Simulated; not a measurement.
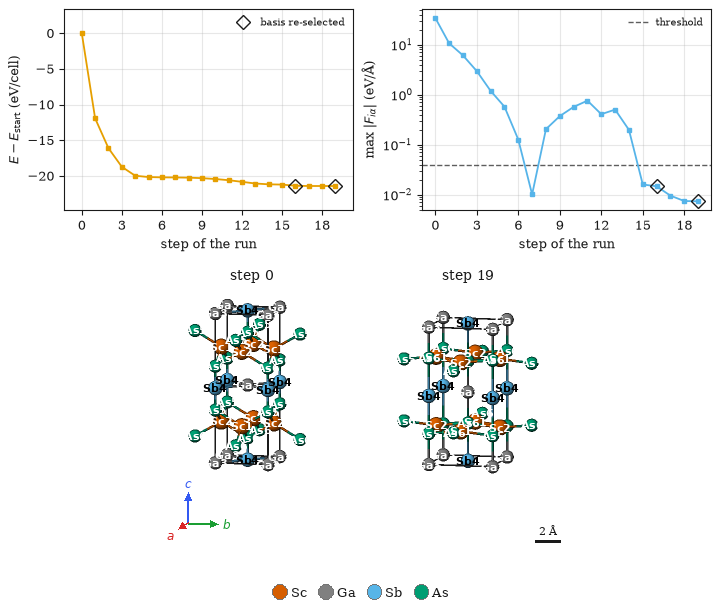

First and last geometry of a relaxation of solid Sc2GaSbAs2 (a generated structure, set up in I4/mmm) (coarse preliminary run), with the history of the run. The picture is a ball-and-stick view of the conventional cell (2 times the calculation's cell), seen slightly off an axis. Lengths and directions refer to the drawn axes.

Computed with DFT PBE, scalar-relativistic, plane waves, PAW.

Input file:
```yaml
crystal:
  lattice:
    - [-2.16124158, 2.16124158, 6.06357827]
    - [2.16124158, -2.16124158, 6.06357827]
    - [2.16124158, 2.16124158, -6.06357827]
  atoms:
    - { symbol: Sc, position: [0.75, 0.25, 0.5] }
    - { symbol: Sc, position: [0.25, 0.75, 0.5] }
    - { symbol: Ga, position: [0.0, 0.0, 0.0] }
    - { symbol: Sb, position: [0.5, 0.5, 0.0] }
    - { symbol: As, position: [0.35303101, 0.35303101, 0.0] }
    - { symbol: As, position: [0.64696899, 0.64696899, 0.0] }
basis:
  ecutwfc: 420
kpoints:
  mp_grid: { grid: [6, 6, 6] }
hamiltonian:
  xc: pbe
scf:
  occupations: { method: gaussian, width: 0.1 }
  lower_state_search: "off"
output:
  forces: true
  stress: true
  eigenvalues: true
relax:
  adjacent_minimum: "off"
  f_tol: 0.04
  max_steps: 70
  cell: { stress_tol: 0.4 }
```

Run as
```bash
dft run input.yaml --threads 1 --pin off --max-ram 2560MiB --backend cpu --events-out ev --progress --plain --runs-dir out
```

Question: Read the history and describe the run.

Answer: It converged. After 17 accepted moves (19 points after the start) the energy has fallen by 21.420 eV per cell of the calculation. The largest force component goes from 34 to 0.0074 eV/Å. The pressure goes from 80.81 to 0.03 GPa. The SCF was repeated twice at an unchanged geometry on a basis and grid sized afresh for the cell, which shifted the energy by 0.164 eV per cell of the calculation at most. The largest moves relative to the cell, 1.42 Å, are those of As5 and As6. As6 goes along +c. Sc and Ga and Sb stay in place. The drawn cell changes as follows: a = b 4.322 → 5.253 Å (+21.5 %), c 12.127 → 11.155 Å (−8.0 %); the volume changes by +35.8 %. Some distances before and after: Ga3–As5 4.281 → 2.517 Å, Sb4–As5 1.782 → 3.060 Å, Ga3–Sb4 3.056 → 3.714 Å, Sc1–Sc2 3.056 → 3.714 Å. New near contacts form, among them: Ga3–As5 (4.28 → 2.52 Å), Ga3–As6 (4.28 → 2.52 Å). Among the angles between lasting bonds that change: Sc1–As5–Sc1 119.9° → 168.2°, As5–Sc2–As5 119.9° → 168.2°, Sc1–As5–Sb4 120.0° → 84.1°. The space group stays I4/mmm (No. 139). The run took 3.9 min on 1 thread of Arm Neoverse V2 (shared host), peak memory 0.54 GiB.

```
step  E − E(0), meV/atom  largest force component, eV/Å  pressure, GPa  volume, Å³/atom                      note
   0                0.00                        34.1870          80.81           18.882                          
   1            -1989.80                        10.6262          46.13           19.878                          
   2            -2686.86                         6.0852          25.59           22.165                          
   3            -3121.26                         2.9528          12.58           24.586                          
   4            -3329.22                         1.1876           3.15           27.465                          
   5            -3360.64                         0.5737           0.11           28.731                          
   6            -3367.88                         0.1261           0.51           28.776                          
   7            -3370.01                         0.0101          -0.02           28.982                          
   8            -3374.66                         0.2039          -0.89           29.211                          
   9            -3386.38                         0.3716          -1.59           28.994                          
  10            -3406.32                         0.5675          -2.13           28.467                          
  11            -3434.11                         0.7575          -2.72           27.786                          
  12            -3471.96                         0.4057          -0.36           26.623                          
  13            -3511.23                         0.5015          -1.16           25.884                          
  14            -3530.46                         0.1972          -0.07           24.817                          
  15            -3536.62                         0.0160           0.18           24.936                          
  16            -3564.01                         0.0146           1.95           24.936  same geometry, new basis
  17            -3569.46                         0.0095           0.48           25.496                          
  18            -3569.88                         0.0074           0.04           25.647                          
  19            -3570.00                         0.0074           0.03           25.647  same geometry, new basis
```
